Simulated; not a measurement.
# Pt(111) with 4 layers of random Pt-Al, 2x2: scattering by chemical disorder

How strongly does chemical disorder scatter in Pt(111) with 4 layers of random Pt-Al, 2x2?

Method: plane-wave DFT, PBE, PAW files; ballistic transport by layer matching (Landauer), zero bias; PAW set soft_1.

## 1. Set-up

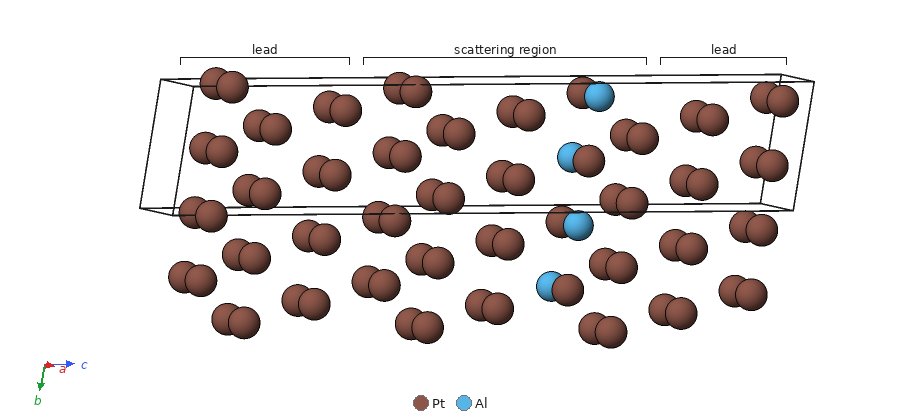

The cell as given, from the side, with the c axis across the page (platinum brown, aluminium blue). 1×2×1 cells are drawn.

The cell holds 40 atoms: 38 Pt and 2 Al. Cell: a = 5.546 Å, b = 5.546 Å, c = 22.699 Å, α = 93.5°, β = 86.5°, γ = 120.0°. It derives from Pt. Regions: lead, 24 atoms (24 Pt); scattering region, 16 atoms (14 Pt and 2 Al). The structure is stacked along c, and the current runs across the ab planes.

## 2. With 4 alloy layers

In 4 layers a share of 0.125 of the sites is given to Al at random. The layers about the cell's end stay perfect and serve as the lead. Energies from -0.05 to 0.05 eV in steps of 0.05 eV are too few for the program's thermal sum, so it prints no conductance; for a metal the transmission near the Fermi level serves, at a fraction of the cost.

input.yaml reads:

```yaml
crystal:
  lattice:
    - [5.5462627489, 0.0, 0.0]
    - [-2.7731313745, 4.8032044366, 0.0]
    - [1.3865656872, -0.8005340728, 22.6425228571]
  atoms:
    - { symbol: Pt, position: [0.9916666667, 0.0083333333, 0.05] }
    - { symbol: Pt, position: [0.9916666667, 0.5083333333, 0.05] }
    - { symbol: Pt, position: [0.4916666667, 0.0083333333, 0.05] }
    - { symbol: Pt, position: [0.4916666667, 0.5083333333, 0.05] }
    - { symbol: Pt, position: [0.1416666667, 0.3583333333, 0.15] }
    - { symbol: Pt, position: [0.1416666667, 0.8583333333, 0.15] }
    - { symbol: Pt, position: [0.6416666667, 0.3583333333, 0.15] }
    - { symbol: Pt, position: [0.6416666667, 0.8583333333, 0.15] }
    - { symbol: Pt, position: [0.2916666667, 0.2083333333, 0.25] }
    - { symbol: Pt, position: [0.2916666667, 0.7083333333, 0.25] }
    - { symbol: Pt, position: [0.7916666667, 0.2083333333, 0.25] }
    - { symbol: Pt, position: [0.7916666667, 0.7083333333, 0.25] }
    - { symbol: Pt, position: [0.9416666667, 0.0583333333, 0.35] }
    - { symbol: Pt, position: [0.9416666667, 0.5583333333, 0.35] }
    - { symbol: Pt, position: [0.4416666667, 0.0583333333, 0.35] }
    - { symbol: Pt, position: [0.4416666667, 0.5583333333, 0.35] }
    - { symbol: Pt, position: [0.0916666667, 0.4083333333, 0.45] }
    - { symbol: Pt, position: [0.0916666667, 0.9083333333, 0.45] }
    - { symbol: Pt, position: [0.5916666667, 0.4083333333, 0.45] }
    - { symbol: Pt, position: [0.5916666667, 0.9083333333, 0.45] }
    - { symbol: Pt, position: [0.2416666667, 0.2583333333, 0.55] }
    - { symbol: Pt, position: [0.2416666667, 0.7583333333, 0.55] }
    - { symbol: Pt, position: [0.7416666667, 0.2583333333, 0.55] }
    - { symbol: Pt, position: [0.7416666667, 0.7583333333, 0.55] }
    - { symbol: Al, position: [0.8916666667, 0.1083333333, 0.65] }
    - { symbol: Pt, position: [0.8916666667, 0.6083333333, 0.65] }
    - { symbol: Pt, position: [0.3916666667, 0.1083333333, 0.65] }
    - { symbol: Al, position: [0.3916666667, 0.6083333333, 0.65] }
    - { symbol: Pt, position: [0.0416666667, 0.4583333333, 0.75] }
    - { symbol: Pt, position: [0.0416666667, 0.9583333333, 0.75] }
    - { symbol: Pt, position: [0.5416666667, 0.4583333333, 0.75] }
    - { symbol: Pt, position: [0.5416666667, 0.9583333333, 0.75] }
    - { symbol: Pt, position: [0.1916666667, 0.3083333333, 0.85] }
    - { symbol: Pt, position: [0.1916666667, 0.8083333333, 0.85] }
    - { symbol: Pt, position: [0.6916666667, 0.3083333333, 0.85] }
    - { symbol: Pt, position: [0.6916666667, 0.8083333333, 0.85] }
    - { symbol: Pt, position: [0.8416666667, 0.1583333333, 0.95] }
    - { symbol: Pt, position: [0.8416666667, 0.6583333333, 0.95] }
    - { symbol: Pt, position: [0.3416666667, 0.1583333333, 0.95] }
    - { symbol: Pt, position: [0.3416666667, 0.6583333333, 0.95] }
kpoints:
  mp_grid: { grid: [5, 5, 1] }
hamiltonian:
  xc: pbe
  pseudopotentials: { kind: paw, paw: { folder: soft_1 } }
scf:
  occupations: { method: fermi_dirac, width: 0.1 }
output:
  transmission:
    leads: [[0, 4]]
    kmesh: [10, 10]
    e_range: [-0.05, 0.05]
    de: 0.05
  write_potential: true
  write_density: true
  volumetric_format: npy
```

Command:

```sh
$ dft run input.yaml --threads 4 --pin off --max-ram 15360MiB --backend cpu --events-out ev --progress --plain --runs-dir out
```

Numbers of over 12 decimals in the logs are rounded to 6 here.

Log:

```text
Engine: dft, x86_64-unknown-linux-gnu
Pseudopotentials: kind: paw
Pseudopotential: Pt, paw, valence charge 18, recommended cutoff 420 eV (normal), soft_1/Pt.paw
Pseudopotential: Al, paw, valence charge 3, recommended cutoff 420 eV (normal), soft_1/Al.paw
Functional definition: PBE
  parameter kappa = 0.804
  parameter beta = 0.066725
  exchange = pbe_x(kappa = kappa, mu = beta*pi^2/3)
  correlation = pbe_c(beta = beta)
Crystal: 40 atoms, lattice volume = 603.193 Å³
Basis set: ecut = 420 eV, 11827 PW (Γ)
Bands: 414, of which v1, the nominal top of the filled ones, is band 345 counted from 1 (344 counted from 0)
Symmetry: 8 space group operations
Space group: P2/m (ITA 10), of the structure as read, at distance tolerance 8.4e-5 Å
k-points: 9 of 25
Non-local potential: Pt, projectors of the file, l = 0: 3, l = 1: 2, l = 2: 2, l = 3: 1
Non-local potential: Al, projectors of the file, l = 0: 2, l = 1: 2, l = 2: 1
PAW form: soft (Blöchl's): semilocal exchange-correlation on the pseudo side does not see the compensation charge
PAW one-centre angular grid: Pt, 590 points (default); XC on 64 Gauss nodes
PAW one-centre angular grid: Al, 110 points (default); XC on 64 Gauss nodes
Initial density: superposition of atomic densities (chi_scale 0.1, normalization cell, long waves 71 % of neutral atoms (reshape's long-wave potential 1.71 eV rms, cloud 2.57 Å wide))
Initial wavefunctions: pseudopotential atomic-orbital guess
Functional: x = pbe(κ = 0.804, μ = 0.219515), c = pbe(β = 0.066725)
SCF iter   1: F=—  HF=-477040.443313 eV  |F-HF|=—  |Δ(HF+E_count)|=         —  Δρ=1.07e-1  dr2=1.06e3  ethr=3.10e-3  ⟨swp⟩=4.9  Hψ=11687  notcnv=0  defer=71
preconditioner: auto → Kerker (q_TF=auto, 2.790 Å⁻¹)  [metal: Δε(μ)=0.015 eV  Ē_g=8.194 eV  σ=0.100 eV  W_gap=0.04  n_scr=240 (ndim 8)  ℏωp=29.7 eV  f_vac=0.000  D(μ)=47.83/eV (n_scr^D=560)]
SCF iter   2: F=—  HF=-477025.306579 eV  |F-HF|=—  |Δ(HF+E_count)|=    1.51e1  Δρ=5.62e-2  dr2=4.03e2  ethr=3.10e-3  ⟨swp⟩=2.0  Hψ=5960  notcnv=0  defer=300
SCF iter   3: F=—  HF=-477018.911124 eV  |F-HF|=—  |Δ(HF+E_count)|=    6.40e0  Δρ=1.25e-2  dr2=6.18e0  ethr=3.10e-3  ⟨swp⟩=2.7  Hψ=6341  notcnv=0  defer=304
SCF iter   4: F=—  HF=-477018.510736 eV  |F-HF|=—  |Δ(HF+E_count)|=   4.00e-1  Δρ=6.64e-3  dr2=9.85e0  ethr=8.96e-4  ⟨swp⟩=2.0  Hψ=4259  notcnv=0  defer=324
SCF iter   5: F=—  HF=-477018.432519 eV  |F-HF|=—  |Δ(HF+E_count)|=   7.82e-2  Δρ=2.00e-3  dr2=4.51e-1  ethr=8.96e-4  ⟨swp⟩=1.0  Hψ=3496  notcnv=0  defer=324
SCF iter   6: F=—  HF=-477018.422659 eV  |F-HF|=—  |Δ(HF+E_count)|=   9.86e-3  Δρ=6.53e-4  dr2=1.79e-2  ethr=6.53e-5  ⟨swp⟩=1.0  Hψ=3393  notcnv=0  defer=324
SCF iter   7: F=—  HF=-477018.422093 eV  |F-HF|=—  |Δ(HF+E_count)|=   5.67e-4  Δρ=1.64e-4  dr2=1.20e-3  ethr=2.59e-6  ⟨swp⟩=1.0  Hψ=3497  notcnv=0  defer=325
SCF iter   8: F=—  HF=-477018.422048 eV  |F-HF|=—  |Δ(HF+E_count)|=   4.48e-5  Δρ=4.29e-5  dr2=6.01e-5  ethr=1.74e-7  ⟨swp⟩=2.0  Hψ=3925  notcnv=0  defer=325
SCF iter   9: F=—  HF=-477018.420262 eV  |F-HF|=—  |Δ(HF+E_count)|=   1.79e-3  Δρ=1.32e-5  dr2=1.09e-5  ethr=8.71e-9  ⟨swp⟩=1.3  Hψ=3637  notcnv=0  defer=327
SCF iter  10: F=—  HF=-477018.420262 eV  |F-HF|=—  |Δ(HF+E_count)|=   2.13e-7  Δρ=3.72e-6  dr2=1.21e-6  ethr=1.57e-9  ⟨swp⟩=1.0  Hψ=3393  notcnv=0  defer=327
SCF iter  11: F=-477018.420262 eV  HF=-477018.420262 eV  |F-HF|=4.95e-8  |Δ(HF+E_count)|=   9.49e-9  Δρ=1.10e-6  dr2=5.37e-8  ethr=1.45e-11  ⟨swp⟩=7.6  Hψ=12284  notcnv=0
SCF 1 converged in 11 iterations: F = -477018.420262 eV  dr2 = 5.37e-8
  greatest PAW one-centre occupation: 1.000 electrons in one spin orbital (limit 2), on the Pt atom at site 10 (counted from 0), in its partial waves of l = 0
transmission: 124 of 1240 steps passed
transmission: 248 of 1240 steps passed
[...]
transmission: 1240 of 1240 steps passed
SCF converged after 11 iterations
Free energy (F): -477018.420262 eV
Harris-Foulkes:  -477018.420262 eV  (|F-HF|=4.95e-8)
Internal energy: -477016.454625 eV  (E = F + TS)
E sigma→0 (E₀):  -477017.437443 eV
Entropy (-TS):   -1.965637 eV (-49.141 meV/atom)
Fermi energy:    22.697239 eV
--- Per-component energies (eV) ---
  E_band       = -5270.343642
  E_kinetic    = 22751.360530
  E_local      = -66234.800382  (includes V_loc(G=0)·N_el)
  E_nonlocal   = 7763.406450
  E_hartree    = 26455.750950
  E_xc         = -8916.791887
  E_vxc        = -10388.921627  (∫ρ·V_xc dr)
  E_paw        = -361325.955615  (= ΣΔE_a)
  E_vpaw       = -12072.914900  (= ΣTr[D̂ρ^β])
  E_aug_tail   = 0.042357  (compensation charges beyond the density's cutoff)
  E_ewald      = -97509.467028
  E_smearing   = -1.965637  (= −TS)
  E_closure    = 0.000000  (closes the sum)
  Σ components = -477018.420262   (vs F -477018.420262, Δ=0.00e0)
--- Band table (eV; the first three rows and the last of 9) ---
  k-point 0: bands = [... 341 lower, 22.8962, 22.8973, 22.9007, 22.9425, 22.9573, 22.9657, 22.9702, 23.0191, ... 65 higher]
  k-point 1: bands = [... 341 lower, 22.6564, 22.6683, 22.6694, 22.6908, 22.7045, 22.7734, 22.7802, 22.8573, ... 65 higher]
  k-point 2: bands = [... 341 lower, 22.5938, 22.6233, 22.6869, 22.6875, 22.7614, 22.7638, 22.7885, 22.8080, ... 65 higher]
  k-point 8: bands = [... 341 lower, 22.6423, 22.6726, 22.7070, 22.7160, 22.7805, 22.7992, 22.8234, 22.8372, ... 65 higher]
--- Transmission ---
  basis      : 241 plane waves across, 40 finite elements along
  points     : 31, standing for a mesh of 10 x 10
  energies   : 3 from -0.050000 to 0.050000 eV about the Fermi level, 0.050000 eV apart; the leads are filled to 0.000000 eV, and channels, transmission and decay are at 0.000000 eV
  crystal 0  : Pt4, at the sites [0, 4], period 2.2643 Å, over 20.38 Å; its Hamiltonian steps by up to 5.6 meV
    offset         : up to 0.0000 Å between an atom of the period and one for which it stands
    channels       : 6.890000e0 a spin
    conductance    : none, the energies end too early or step too widely for 300 K: set another output.transmission.e_range or a lower de, or, where they end at an eighth of basis.ecutwfc, a higher one
  junction   : crystal 0 to crystal 0, 3.83 to 24.21 Å
    transmission   : 3.223214e0 a spin
    conductance    : none, the energies end too early or step too widely for 300 K: set another output.transmission.e_range or a lower de, or, where they end at an eighth of basis.ecutwfc, a higher one
```

It took 2.7 min on 4 threads of Intel Xeon Platinum 8488C (Sapphire Rapids), shared host; peak memory 4.7 GiB.

Reading the cycles: dr2 is the Hartree energy of the density residual (eV), the measure of convergence; HF is the Harris–Foulkes estimate of the energy, which meets the free energy F at convergence.

Numbers from this step:

* free energy: -477018.4203 eV
* energy at zero smearing: -477017.4374 eV
* Fermi energy: 22.70 eV
* cell area: 26.64 Å²
* transmission per spin nearest the Fermi level: 3.223
* open channels per spin nearest the Fermi level: 6.89
* step of the lead's potential: 5.6 meV

Per spin. The transmission, zone mean by energy, zero at the Fermi level:

```tsv
energy (eV)	transmission, zone mean
-0.0500	3.28
0.0000	3.22
0.0500	3.09
```

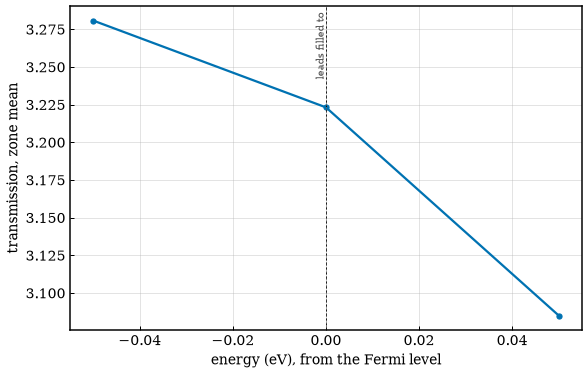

Transmission, zone mean against energy.

Per spin. Open channels, zone mean, lead against energy, zero at the Fermi level:

```tsv
energy (eV)	open channels, zone mean, lead
-0.0500	7.24
0.0000	6.89
0.0500	6.21
```

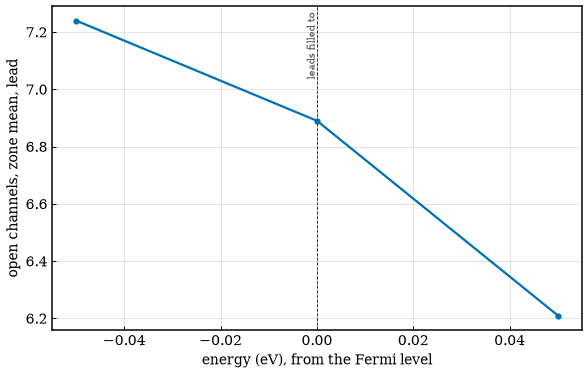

Open channels, zone mean, lead, plotted against energy.

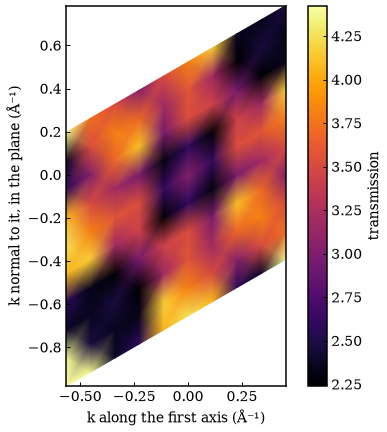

Transmission over k1 and k2. At 0.0000 eV from the Fermi level.

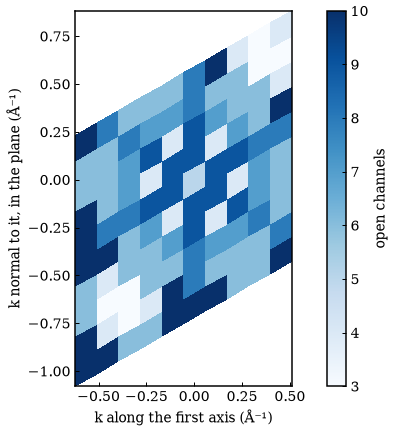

Open channels over k1 and k2. At 0.0000 eV from the Fermi level.

Over the solved energies the transmission per spin lies between 3.09 and 3.28, out of 6.78 channels of the lead on average (up to 7.24).

(Continued in part 2 of 2.)

[Logs are printed without paths, hosts, clocks, repeated set-up lines and the standing remarks that a program may print on its own settings, such as how far it seeks lower states.]

[Hosts, paths, dates, database ids (printed as entryN), source tags and the programs' standing remarks are cut or masked in the printed files.]
